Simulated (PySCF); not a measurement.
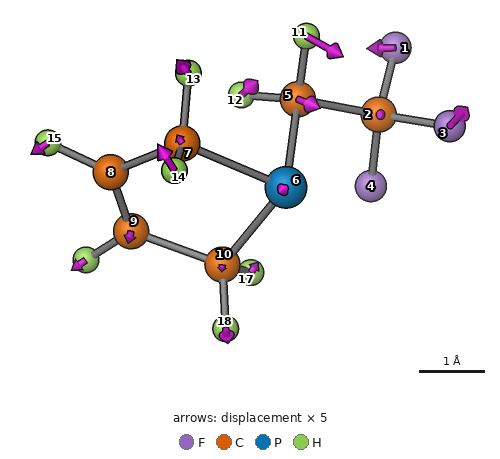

This is a relaxation of C6H8F3P. The starting structure is drawn; purple arrows show the displacements, 5 times their true length. The two geometries are superimposed by the best rigid fit.

Style: ball-and-stick. Shown at a tilt.

The start comes from GFN2-xTB. Its atoms were then displaced at random by about 0.01 Å.

Computed with PBE0-D3(BJ)/def2-SVP geometry optimisation, gas phase in PySCF 2.14.0, density-fitted response routines. 

> What did the optimiser do to the structure, and how much energy did it gain?

An H atom moves most after the best rigid fit: 0.16 Å. By element the largest moves are H 0.16 Å, F 0.14 Å, C 0.10 Å, P 0.05 Å. Some distances before and after: C–C 1.300 → 1.337 Å, C–H 1.073 → 1.095 Å, C–P 1.891 → 1.873 Å, C–F 1.351 → 1.334 Å. Among the angles between lasting bonds that change: C–C–P 109.6° → 115.0°, C–C–H 118.1° → 120.8°, C–C–H 125.0° → 122.6°. After 8 geometry steps the energy has fallen by 3.24 kcal/mol. Cost: 2.8 min on 1 thread of Arm Neoverse V2, on a shared host.
